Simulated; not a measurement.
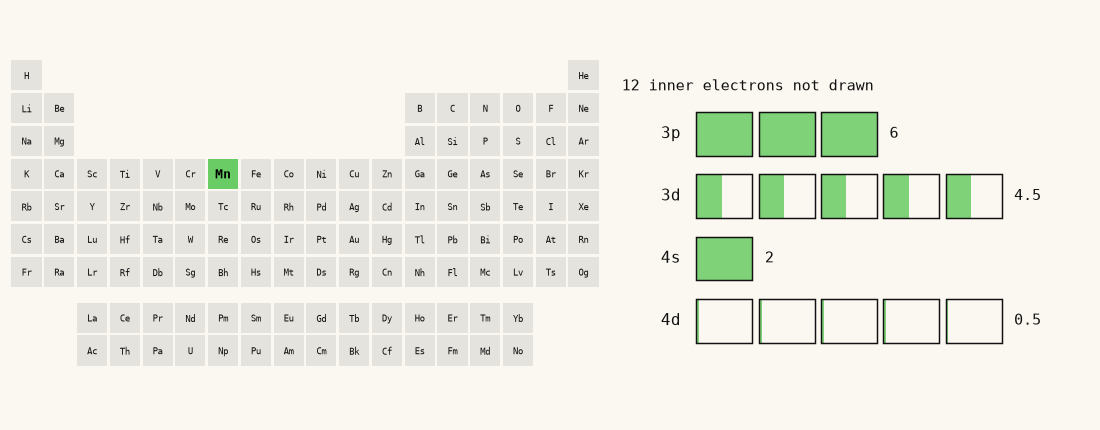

Left, the place of manganese in the periodic table; right, the outer shells as the input fills them: a box for each of the 2l + 1 orbitals, shaded by the share of the shell that is filled, with the electron count at the right.

# Run report: Mn, atomic calculation

Mn, configuration [Ar] 3d4.5 4s2 4d0.5. Level asked for: non-relativistic Kohn-Sham, SCAN, spin-unpolarised, spherical densities, point nucleus (a radial solver).

## Outcome

| quantity | value |
| --- | --- |
| outcome | not converged |
| total energy | −1150.6560 hartree |
| kinetic energy | 1149.7326 hartree |
| electron–nucleus energy | −2728.6748 hartree |
| Hartree energy | 479.912861 hartree |
| exchange–correlation energy | −51.626671 hartree |
| SCF iterations | 170 |
| hardware | 1 CPU thread, shared host |
| wall time | 0.87 s |

## Diagnosis

The run did not meet its convergence test in 170 iterations, so its last values are not results.

## The input
```
Z 25
configuration [Ar] 3d4.5 4s2 4d0.5
relativity non-relativistic
functional scan,scan
spin unpolarised
nucleus point
```

Energies in input and log are in hartree, lengths in bohr.

Launched within a batch (the task file carries these settings):
```bash
python <driver script> task.json out
```

## Log
```
1s      1   2.0000        -235.32303574
2s      1   2.0000         -27.50533152
2p      1   6.0000         -23.55651161
3s      1   2.0000          -3.43364457
3p      1   6.0000          -2.28023834
3d      1   4.5000          -0.45648832
4s      1   2.0000          -0.30595088
4d      1   0.5000          -0.01439917
Etot -1150.6560126614902
Ekin 1149.7325727144535
Encl -2728.6747754520475
Eh 479.91286139589505
Exc -51.626671319791264
err 0.027406759127676785
it 170
```
